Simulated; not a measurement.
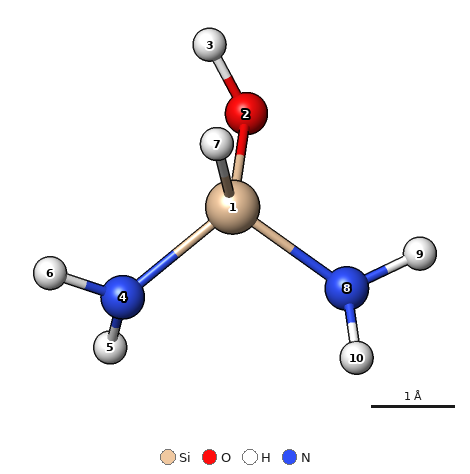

Figure 1. The starting structure (ball-and-stick view, seen at a tilt; atoms are numbered from 1 in the order of the input).

**Run report: SiN₂H₆O, molecular dynamics (part 1 of 3)**

- system: SiN₂H₆O
- method: RKS PBE/6-31G*

It belongs to a series of runs on one base structure; here: dynamics from the start. Figures and captions count atoms from 1; the log counts them from 0 in places.

Input
```yaml
crystal:
  periodic: [false, false, false]
  atoms:
    - { symbol: Si, position_ang: [-0.063812, -0.17232, -0.010173] }
    - { symbol: O, position_ang: [-0.254069, -0.416587, 1.646341] }
    - { symbol: H, position_ang: [-0.322372, 0.425374, 2.134462] }
    - { symbol: "N", position_ang: [1.516496, -0.020754, -0.703262] }
    - { symbol: H, position_ang: [2.194745, -0.772811, -0.574997] }
    - { symbol: H, position_ang: [1.972124, 0.891545, -0.711953] }
    - { symbol: H, position_ang: [-0.698406, 1.159567, -0.332714] }
    - { symbol: "N", position_ang: [-0.701105, -1.634578, -0.664376] }
    - { symbol: H, position_ang: [-1.529428, -2.05817, -0.250659] }
    - { symbol: H, position_ang: [-0.634373, -1.812168, -1.66437] }
basis:
  gaussian: { orbitals: "6-31G*" }
hamiltonian:
  xc: pbe
md:
  timestep: 0.5
  n_steps: 100
  ensemble: nvt_langevin
  temperature: 300.0
  initial_velocities: maxwell_boltzmann
  seed: 479203
  friction: 0.05
  temperature_schedule:
    - { n_steps: 25, end_temperature: 300.0 }
    - { n_steps: 75, end_temperature: 10.0 }
```

Command:
```bash
dft run input.yaml --threads 1 --pin off --max-ram 2048MiB --backend cpu --events-out ev --progress --plain --runs-dir out
```

The program's output
```
Engine: dft, aarch64-unknown-linux-gnu
Functional definition: PBE
  parameter kappa = 0.804
  parameter beta = 0.06672455060314922
  exchange = pbe_x(kappa = kappa, mu = beta*pi^2/3)
  correlation = pbe_c(beta = beta)
973 factors; their error is unknown
mean field evaluation 1: about -12977.1091 eV, gradient 9.6e1 eV
mean field evaluation 2: about -12931.7528 eV, gradient 1.7e2 eV
mean field evaluation 4: about -12994.1397 eV, gradient 7.5e0 eV
mean field evaluation 8: about -12994.2606 eV, gradient 1.6e-1 eV
mean field evaluation 16: about -12994.2031 eV, gradient 4.8e-5 eV
mean field -12994.20312477 eV, -477.5281570480 hartree, gradient 4.8e-5 eV, S^2 0.000000; 0 other end points of the search recorded, 0 dependent functions left out
the calculation of the forces begins
reference -12994.20315679 eV, -477.5281582249 hartree; 21, 21 occupied and 55, 55 virtual orbitals, 973 factors
md step     0: t =     0.00 fs  T =   270.0 K (target 300.0 K)  F+E_penalty+E_count = -12994.20312477 eV  E_kin = 0.349002 eV  (25 SCF iters)
these checks for a lower state are left out or cut short: starts, cluster_reference, orbital_swaps, neighbouring_geometries, increment
973 factors; their error is unknown
mean field -12994.19142282 eV, -477.5277270095 hartree, gradient 7.9e-6 eV, S^2 0.000000; 0 other end points of the search recorded, 0 dependent functions left out
the calculation of the forces begins
reference -12994.19145483 eV, -477.5277281857 hartree; 21, 21 occupied and 55, 55 virtual orbitals, 973 factors
md step     1: t =     0.50 fs  T =   300.8 K (target 300.0 K)  F+E_penalty+E_count = -12994.19142282 eV  E_kin = 0.388848 eV  (31 SCF iters)
[... from here on the SCF iterations and repeated set-up lines of each step are left out, up to the last step ...]
md step     2: t =     1.00 fs  T =   275.3 K (target 300.0 K)  F+E_penalty+E_count = -12994.16216130 eV  E_kin = 0.355823 eV  (31 SCF iters)
md step     3: t =     1.50 fs  T =   259.4 K (target 300.0 K)  F+E_penalty+E_count = -12994.12639766 eV  E_kin = 0.335358 eV  (31 SCF iters)
md step     4: t =     2.00 fs  T =   229.8 K (target 300.0 K)  F+E_penalty+E_count = -12994.09116962 eV  E_kin = 0.296982 eV  (31 SCF iters)
md step     5: t =     2.50 fs  T =   236.0 K (target 300.0 K)  F+E_penalty+E_count = -12994.06409656 eV  E_kin = 0.305052 eV  (31 SCF iters)
md step     6: t =     3.00 fs  T =   213.4 K (target 300.0 K)  F+E_penalty+E_count = -12994.05029425 eV  E_kin = 0.275808 eV  (31 SCF iters)
md step     7: t =     3.50 fs  T =   180.6 K (target 300.0 K)  F+E_penalty+E_count = -12994.04926175 eV  E_kin = 0.233455 eV  (31 SCF iters)
md step     8: t =     4.00 fs  T =   178.4 K (target 300.0 K)  F+E_penalty+E_count = -12994.05771908 eV  E_kin = 0.230597 eV  (31 SCF iters)
md step     9: t =     4.50 fs  T =   186.6 K (target 300.0 K)  F+E_penalty+E_count = -12994.06672772 eV  E_kin = 0.241250 eV  (31 SCF iters)
md step    10: t =     5.00 fs  T =   212.2 K (target 300.0 K)  F+E_penalty+E_count = -12994.06413609 eV  E_kin = 0.274290 eV  (29 SCF iters)
md step    11: t =     5.50 fs  T =   244.8 K (target 300.0 K)  F+E_penalty+E_count = -12994.04501700 eV  E_kin = 0.316367 eV  (29 SCF iters)
md step    12: t =     6.00 fs  T =   208.1 K (target 300.0 K)  F+E_penalty+E_count = -12994.00462274 eV  E_kin = 0.269038 eV  (29 SCF iters)
md step    13: t =     6.50 fs  T =   190.3 K (target 300.0 K)  F+E_penalty+E_count = -12993.96086818 eV  E_kin = 0.245949 eV  (29 SCF iters)
md step    14: t =     7.00 fs  T =   186.5 K (target 300.0 K)  F+E_penalty+E_count = -12993.93403492 eV  E_kin = 0.241065 eV  (28 SCF iters)
md step    15: t =     7.50 fs  T =   207.2 K (target 300.0 K)  F+E_penalty+E_count = -12993.92538565 eV  E_kin = 0.267844 eV  (28 SCF iters)
md step    16: t =     8.00 fs  T =   238.7 K (target 300.0 K)  F+E_penalty+E_count = -12993.94161512 eV  E_kin = 0.308485 eV  (27 SCF iters)
md step    17: t =     8.50 fs  T =   246.3 K (target 300.0 K)  F+E_penalty+E_count = -12993.97659923 eV  E_kin = 0.318408 eV  (28 SCF iters)
md step    18: t =     9.00 fs  T =   289.4 K (target 300.0 K)  F+E_penalty+E_count = -12994.00565754 eV  E_kin = 0.374024 eV  (29 SCF iters)
md step    19: t =     9.50 fs  T =   292.8 K (target 300.0 K)  F+E_penalty+E_count = -12994.00881614 eV  E_kin = 0.378493 eV  (30 SCF iters)
md step    20: t =    10.00 fs  T =   279.5 K (target 300.0 K)  F+E_penalty+E_count = -12993.98490398 eV  E_kin = 0.361250 eV  (31 SCF iters)
md step    21: t =    10.50 fs  T =   202.1 K (target 300.0 K)  F+E_penalty+E_count = -12993.95216685 eV  E_kin = 0.261175 eV  (31 SCF iters)
md step    22: t =    11.00 fs  T =   165.9 K (target 300.0 K)  F+E_penalty+E_count = -12993.92148096 eV  E_kin = 0.214414 eV  (31 SCF iters)
md step    23: t =    11.50 fs  T =   139.8 K (target 300.0 K)  F+E_penalty+E_count = -12993.90388007 eV  E_kin = 0.180750 eV  (31 SCF iters)
md step    24: t =    12.00 fs  T =   197.6 K (target 300.0 K)  F+E_penalty+E_count = -12993.91354540 eV  E_kin = 0.255475 eV  (31 SCF iters)
md step    25: t =    12.50 fs  T =   192.9 K (target 300.0 K)  F+E_penalty+E_count = -12993.94697554 eV  E_kin = 0.249324 eV  (31 SCF iters)
md step    26: t =    13.00 fs  T =   232.5 K (target 298.1 K)  F+E_penalty+E_count = -12993.98991925 eV  E_kin = 0.300485 eV  (30 SCF iters)
md step    27: t =    13.50 fs  T =   242.7 K (target 294.2 K)  F+E_penalty+E_count = -12994.02562544 eV  E_kin = 0.313737 eV  (30 SCF iters)
md step    28: t =    14.00 fs  T =   245.0 K (target 290.3 K)  F+E_penalty+E_count = -12994.03637473 eV  E_kin = 0.316732 eV  (30 SCF iters)
md step    29: t =    14.50 fs  T =   196.3 K (target 286.5 K)  F+E_penalty+E_count = -12994.02381077 eV  E_kin = 0.253771 eV  (29 SCF iters)
md step    30: t =    15.00 fs  T =   175.8 K (target 282.6 K)  F+E_penalty+E_count = -12994.00184439 eV  E_kin = 0.227237 eV  (30 SCF iters)
md step    31: t =    15.50 fs  T =   166.6 K (target 278.7 K)  F+E_penalty+E_count = -12993.97518666 eV  E_kin = 0.215403 eV  (28 SCF iters)
md step    32: t =    16.00 fs  T =   148.6 K (target 274.9 K)  F+E_penalty+E_count = -12993.95512300 eV  E_kin = 0.192132 eV  (29 SCF iters)
md step    33: t =    16.50 fs  T =   161.0 K (target 271.0 K)  F+E_penalty+E_count = -12993.95417417 eV  E_kin = 0.208075 eV  (29 SCF iters)
md step    34: t =    17.00 fs  T =   192.6 K (target 267.1 K)  F+E_penalty+E_count = -12993.97951982 eV  E_kin = 0.248927 eV  (30 SCF iters)
md step    35: t =    17.50 fs  T =   215.9 K (target 263.3 K)  F+E_penalty+E_count = -12994.02050616 eV  E_kin = 0.279091 eV  (27 SCF iters)
md step    36: t =    18.00 fs  T =   261.0 K (target 259.4 K)  F+E_penalty+E_count = -12994.05176476 eV  E_kin = 0.337342 eV  (29 SCF iters)
md step    37: t =    18.50 fs  T =   268.3 K (target 255.5 K)  F+E_penalty+E_count = -12994.05694449 eV  E_kin = 0.346868 eV  (31 SCF iters)
md step    38: t =    19.00 fs  T =   258.0 K (target 251.7 K)  F+E_penalty+E_count = -12994.03849032 eV  E_kin = 0.333441 eV  (31 SCF iters)
md step    39: t =    19.50 fs  T =   224.9 K (target 247.8 K)  F+E_penalty+E_count = -12994.00835519 eV  E_kin = 0.290745 eV  (31 SCF iters)
md step    40: t =    20.00 fs  T =   230.6 K (target 243.9 K)  F+E_penalty+E_count = -12993.98133455 eV  E_kin = 0.298074 eV  (31 SCF iters)
md step    41: t =    20.50 fs  T =   217.0 K (target 240.1 K)  F+E_penalty+E_count = -12993.95645683 eV  E_kin = 0.280538 eV  (30 SCF iters)
md step    42: t =    21.00 fs  T =   196.5 K (target 236.2 K)  F+E_penalty+E_count = -12993.93997563 eV  E_kin = 0.253960 eV  (31 SCF iters)
md step    43: t =    21.50 fs  T =   205.3 K (target 232.3 K)  F+E_penalty+E_count = -12993.93757882 eV  E_kin = 0.265392 eV  (29 SCF iters)
md step    44: t =    22.00 fs  T =   226.6 K (target 228.5 K)  F+E_penalty+E_count = -12993.94146119 eV  E_kin = 0.292955 eV  (31 SCF iters)
md step    45: t =    22.50 fs  T =   247.3 K (target 224.6 K)  F+E_penalty+E_count = -12993.94604202 eV  E_kin = 0.319669 eV  (31 SCF iters)
md step    46: t =    23.00 fs  T =   258.3 K (target 220.7 K)  F+E_penalty+E_count = -12993.95010823 eV  E_kin = 0.333892 eV  (29 SCF iters)
md step    47: t =    23.50 fs  T =   261.0 K (target 216.9 K)  F+E_penalty+E_count = -12993.95344868 eV  E_kin = 0.337415 eV  (29 SCF iters)
md step    48: t =    24.00 fs  T =   276.4 K (target 213.0 K)  F+E_penalty+E_count = -12993.94399935 eV  E_kin = 0.357214 eV  (31 SCF iters)
md step    49: t =    24.50 fs  T =   276.0 K (target 209.1 K)  F+E_penalty+E_count = -12993.91880150 eV  E_kin = 0.356693 eV  (31 SCF iters)
md step    50: t =    25.00 fs  T =   248.3 K (target 205.3 K)  F+E_penalty+E_count = -12993.88770918 eV  E_kin = 0.320890 eV  (31 SCF iters)
md step    51: t =    25.50 fs  T =   223.2 K (target 201.4 K)  F+E_penalty+E_count = -12993.86808516 eV  E_kin = 0.288498 eV  (30 SCF iters)
md step    52: t =    26.00 fs  T =   225.8 K (target 197.5 K)  F+E_penalty+E_count = -12993.87614265 eV  E_kin = 0.291849 eV  (30 SCF iters)
md step    53: t =    26.50 fs  T =   219.6 K (target 193.7 K)  F+E_penalty+E_count = -12993.90369814 eV  E_kin = 0.283871 eV  (28 SCF iters)
md step    54: t =    27.00 fs  T =   244.1 K (target 189.8 K)  F+E_penalty+E_count = -12993.93487570 eV  E_kin = 0.315585 eV  (30 SCF iters)
md step    55: t =    27.50 fs  T =   251.2 K (target 185.9 K)  F+E_penalty+E_count = -12993.95839401 eV  E_kin = 0.324660 eV  (31 SCF iters)
md step    56: t =    28.00 fs  T =   230.1 K (target 182.1 K)  F+E_penalty+E_count = -12993.96724027 eV  E_kin = 0.297381 eV  (31 SCF iters)
md step    57: t =    28.50 fs  T =   221.7 K (target 178.2 K)  F+E_penalty+E_count = -12993.96408592 eV  E_kin = 0.286514 eV  (31 SCF iters)
md step    58: t =    29.00 fs  T =   183.7 K (target 174.3 K)  F+E_penalty+E_count = -12993.95408700 eV  E_kin = 0.237428 eV  (31 SCF iters)
md step    59: t =    29.50 fs  T =   171.3 K (target 170.5 K)  F+E_penalty+E_count = -12993.94496994 eV  E_kin = 0.221377 eV  (31 SCF iters)
md step    60: t =    30.00 fs  T =   189.0 K (target 166.6 K)  F+E_penalty+E_count = -12993.94017549 eV  E_kin = 0.244267 eV  (31 SCF iters)
md step    61: t =    30.50 fs  T =   193.0 K (target 162.7 K)  F+E_penalty+E_count = -12993.93915719 eV  E_kin = 0.249424 eV  (31 SCF iters)
md step    62: t =    31.00 fs  T =   186.1 K (target 158.9 K)  F+E_penalty+E_count = -12993.94730346 eV  E_kin = 0.240554 eV  (31 SCF iters)
md step    63: t =    31.50 fs  T =   224.3 K (target 155.0 K)  F+E_penalty+E_count = -12993.96698625 eV  E_kin = 0.289903 eV  (30 SCF iters)
md step    64: t =    32.00 fs  T =   243.2 K (target 151.1 K)  F+E_penalty+E_count = -12993.99059048 eV  E_kin = 0.314358 eV  (30 SCF iters)
md step    65: t =    32.50 fs  T =   239.3 K (target 147.3 K)  F+E_penalty+E_count = -12994.00961788 eV  E_kin = 0.309365 eV  (29 SCF iters)
md step    66: t =    33.00 fs  T =   229.9 K (target 143.4 K)  F+E_penalty+E_count = -12994.01968972 eV  E_kin = 0.297216 eV  (29 SCF iters)
md step    67: t =    33.50 fs  T =   216.8 K (target 139.5 K)  F+E_penalty+E_count = -12994.01688443 eV  E_kin = 0.280194 eV  (29 SCF iters)
md step    68: t =    34.00 fs  T =   182.8 K (target 135.7 K)  F+E_penalty+E_count = -12994.00492937 eV  E_kin = 0.236308 eV  (29 SCF iters)
md step    69: t =    34.50 fs  T =   182.1 K (target 131.8 K)  F+E_penalty+E_count = -12993.99547136 eV  E_kin = 0.235324 eV  (29 SCF iters)
md step    70: t =    35.00 fs  T =   159.5 K (target 127.9 K)  F+E_penalty+E_count = -12993.99183663 eV  E_kin = 0.206197 eV  (30 SCF iters)
md step    71: t =    35.50 fs  T =   152.0 K (target 124.1 K)  F+E_penalty+E_count = -12993.99233074 eV  E_kin = 0.196457 eV  (30 SCF iters)
md step    72: t =    36.00 fs  T =   140.0 K (target 120.2 K)  F+E_penalty+E_count = -12993.99616818 eV  E_kin = 0.180980 eV  (26 SCF iters)
md step    73: t =    36.50 fs  T =   151.9 K (target 116.3 K)  F+E_penalty+E_count = -12994.00399263 eV  E_kin = 0.196378 eV  (31 SCF iters)
md step    74: t =    37.00 fs  T =   167.8 K (target 112.5 K)  F+E_penalty+E_count = -12994.01401941 eV  E_kin = 0.216874 eV  (31 SCF iters)
md step    75: t =    37.50 fs  T =   150.4 K (target 108.6 K)  F+E_penalty+E_count = -12994.01771926 eV  E_kin = 0.194408 eV  (31 SCF iters)
md step    76: t =    38.00 fs  T =   154.2 K (target 104.7 K)  F+E_penalty+E_count = -12994.01388588 eV  E_kin = 0.199255 eV  (31 SCF iters)
md step    77: t =    38.50 fs  T =   153.1 K (target 100.9 K)  F+E_penalty+E_count = -12994.00936435 eV  E_kin = 0.197938 eV  (31 SCF iters)
md step    78: t =    39.00 fs  T =   137.4 K (target 97.0 K)  F+E_penalty+E_count = -12994.00702026 eV  E_kin = 0.177611 eV  (29 SCF iters)
md step    79: t =    39.50 fs  T =   160.3 K (target 93.1 K)  F+E_penalty+E_count = -12994.00822001 eV  E_kin = 0.207170 eV  (30 SCF iters)
md step    80: t =    40.00 fs  T =   162.4 K (target 89.3 K)  F+E_penalty+E_count = -12994.01274429 eV  E_kin = 0.209963 eV  (30 SCF iters)
md step    81: t =    40.50 fs  T =   165.0 K (target 85.4 K)  F+E_penalty+E_count = -12994.01746461 eV  E_kin = 0.213294 eV  (29 SCF iters)
md step    82: t =    41.00 fs  T =   162.2 K (target 81.5 K)  F+E_penalty+E_count = -12994.02037647 eV  E_kin = 0.209718 eV  (29 SCF iters)
md step    83: t =    41.50 fs  T =   181.9 K (target 77.7 K)  F+E_penalty+E_count = -12994.02158104 eV  E_kin = 0.235179 eV  (30 SCF iters)
md step    84: t =    42.00 fs  T =   164.2 K (target 73.8 K)  F+E_penalty+E_count = -12994.01936888 eV  E_kin = 0.212298 eV  (30 SCF iters)
md step    85: t =    42.50 fs  T =   160.1 K (target 69.9 K)  F+E_penalty+E_count = -12994.01390802 eV  E_kin = 0.206978 eV  (29 SCF iters)
md step    86: t =    43.00 fs  T =   156.1 K (target 66.1 K)  F+E_penalty+E_count = -12994.01048386 eV  E_kin = 0.201740 eV  (30 SCF iters)
md step    87: t =    43.50 fs  T =   146.2 K (target 62.2 K)  F+E_penalty+E_count = -12994.01057734 eV  E_kin = 0.189015 eV  (29 SCF iters)
md step    88: t =    44.00 fs  T =   155.5 K (target 58.3 K)  F+E_penalty+E_count = -12994.01231180 eV  E_kin = 0.201038 eV  (27 SCF iters)
md step    89: t =    44.50 fs  T =   151.7 K (target 54.5 K)  F+E_penalty+E_count = -12994.01389998 eV  E_kin = 0.196116 eV  (29 SCF iters)
md step    90: t =    45.00 fs  T =   138.8 K (target 50.6 K)  F+E_penalty+E_count = -12994.01280690 eV  E_kin = 0.179408 eV  (26 SCF iters)
md step    91: t =    45.50 fs  T =   129.9 K (target 46.7 K)  F+E_penalty+E_count = -12994.01082195 eV  E_kin = 0.167949 eV  (27 SCF iters)
md step    92: t =    46.00 fs  T =   129.0 K (target 42.9 K)  F+E_penalty+E_count = -12994.00990652 eV  E_kin = 0.166751 eV  (29 SCF iters)
md step    93: t =    46.50 fs  T =   134.7 K (target 39.0 K)  F+E_penalty+E_count = -12994.00990820 eV  E_kin = 0.174129 eV  (29 SCF iters)
md step    94: t =    47.00 fs  T =   136.1 K (target 35.1 K)  F+E_penalty+E_count = -12994.00978542 eV  E_kin = 0.175906 eV  (29 SCF iters)
md step    95: t =    47.50 fs  T =   127.3 K (target 31.3 K)  F+E_penalty+E_count = -12994.00826166 eV  E_kin = 0.164579 eV  (29 SCF iters)
md step    96: t =    48.00 fs  T =   134.2 K (target 27.4 K)  F+E_penalty+E_count = -12994.00590908 eV  E_kin = 0.173441 eV  (28 SCF iters)
md step    97: t =    48.50 fs  T =   124.4 K (target 23.5 K)  F+E_penalty+E_count = -12994.00331103 eV  E_kin = 0.160773 eV  (28 SCF iters)
md step    98: t =    49.00 fs  T =   117.7 K (target 19.7 K)  F+E_penalty+E_count = -12994.00131717 eV  E_kin = 0.152075 eV  (28 SCF iters)
md step    99: t =    49.50 fs  T =   109.2 K (target 15.8 K)  F+E_penalty+E_count = -12994.00071159 eV  E_kin = 0.141128 eV  (29 SCF iters)
these checks for a lower state are left out or cut short: starts, cluster_reference, orbital_swaps, neighbouring_geometries, increment
973 factors; their error is unknown
mean field -12994.00210054 eV, -477.5207695437 hartree, gradient 2.3e-5 eV, S^2 0.000000; 0 other end points of the search recorded, 0 dependent functions left out
the calculation of the forces begins
reference -12994.00213275 eV, -477.5207707276 hartree; 21, 21 occupied and 55, 55 virtual orbitals, 973 factors
973 factors; their error is unknown
mean field -12994.00210054 eV, -477.5207695437 hartree, gradient 2.3e-5 eV, S^2 0.000000; 1 other end points of the search recorded, 0 dependent functions left out
the calculation of the forces begins
reference -12994.00213275 eV, -477.5207707276 hartree; 21, 21 occupied and 55, 55 virtual orbitals, 973 factors
md step   100: t =    50.00 fs  T =   102.1 K (target 11.9 K)  F+E_penalty+E_count = -12994.00210054 eV  E_kin = 0.131965 eV  (27 SCF iters)
```

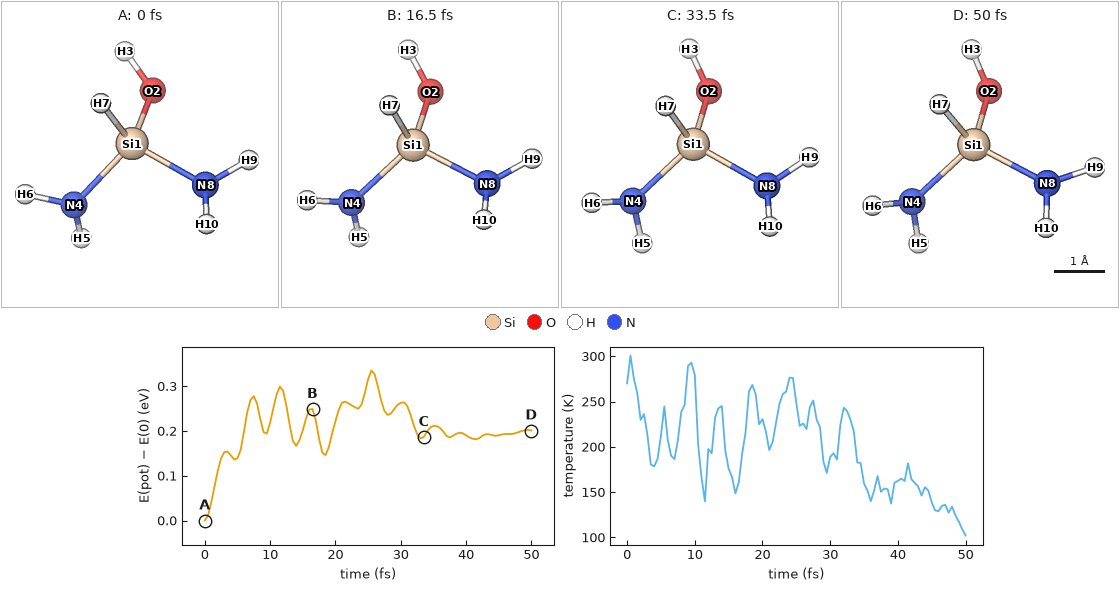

Figure 2. Frames of the molecular dynamics (ball-and-stick, seen at a tilt) above the curves, on which the letters mark them. The trajectory kept here has 101 frames over 50 fs. The temperature starts at 270 K, ranges from 102 to 301 K and averages 173 K over the second half. The potential energy ends 0.201 eV above its first value. After an unweighted best fit of the last frame on the first, the root-mean-square displacement is 0.18 Å, and H6 has moved furthest (0.36 Å).

The PBE/6-31G* dynamics run behind this (10 atoms in its input) needed 4.5 min of wall time on one thread of Arm Neoverse V1, with a peak memory of 0.11 GiB. The host was shared, and the program was a development build.
